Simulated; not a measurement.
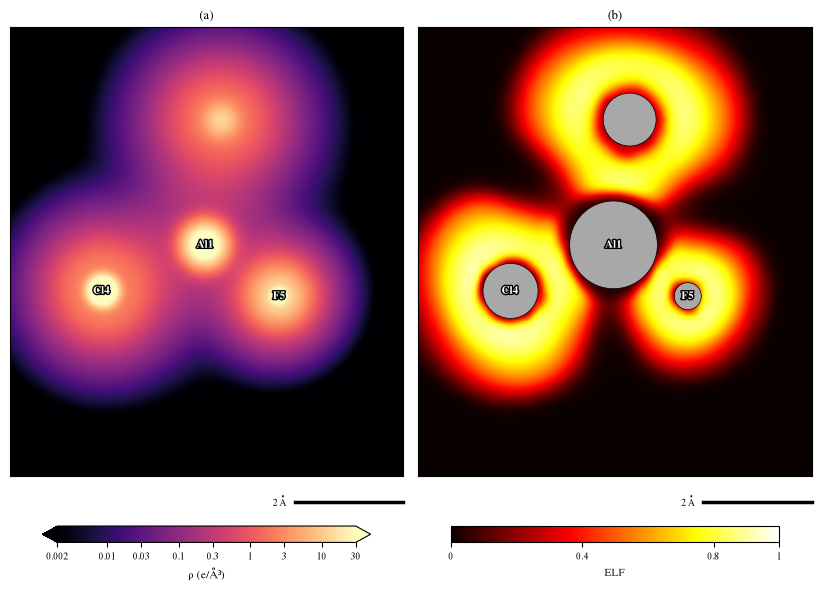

The picture shows: AlBrClF···H₂O. (a) total electron density; (b) electron localisation function on the plane of atoms Cl4, Al1 and F5. Grey discs cover the atomic cores in the ELF map.

Not at a stationary point (largest force 1.5 eV/Å).

Level of theory: RKS PBE-D4/def2-SVP.

The calculation's input:

```
crystal:
  periodic: [false, false, false]
  atoms:
    - { symbol: Al, position_ang: [0.0, 0.0, 0.0] }
    - { symbol: O, position_ang: [0.0, 0.0, 2.13] }
    - { symbol: H, position_ang: [-0.9095, -0.2814, 2.4671] }
    - { symbol: Cl, position_ang: [1.9312, 0.0, -1.115] }
    - { symbol: F, position_ang: [-1.4635, 0.0, -0.845] }
    - { symbol: Br, position_ang: [0.578, 2.506, 0.8545] }
    - { symbol: H, position_ang: [0.2815, 1.2207, 2.0086] }
basis:
  gaussian: { orbitals: def2-SVP }
hamiltonian:
  xc: pbe
  dispersion: d4
relax:
  f_tol: 0.15
  max_steps: 25
  restrain:
    - { distance: [0, 5], at: 2.41, k: 30.0 }
    - { distance: [6, 1], at: 1.01, k: 30.0 }
    - { distance: [0, 1], at: 2.98, k: 30.0 }
    - { distance: [6, 5], at: 2.75, k: 30.0 }
output:
  orbitals: {}
```

Run with:

```sh
dft run input.yaml --threads 2 --pin off --max-ram 3072MiB --backend cpu --events-out ev --progress --plain --runs-dir out
```

The fields are those of the run's last geometry, not of the input's.

Interpret the plot.

Answer. The plane passes through Al, Cl and F nuclei.
Al–F (1.67 Å): the density is about 0.78 e/Å³ at the midpoint; the ELF peaks at about 0.85 in the valence shell of F, 0.6 Å from its nucleus, and is about 0.25 at the midpoint.
Al–Cl (2.09 Å): ρ is about 0.71 e/Å³ halfway; the ELF peaks at about 0.85 in the valence shell of Cl, 0.9 Å from its nucleus, and is about 0.80 at the midpoint.
The ELF also peaks beside Cl4, F5 and Br6, away from the bonds: lone-pair regions.

The PBE-D4/def2-SVP relaxation behind this (7 atoms in its input) took 24 s (wall time) on 2 threads of Arm Neoverse V2, with a peak memory of 0.18 GiB. The host was shared, and the program was a development build.
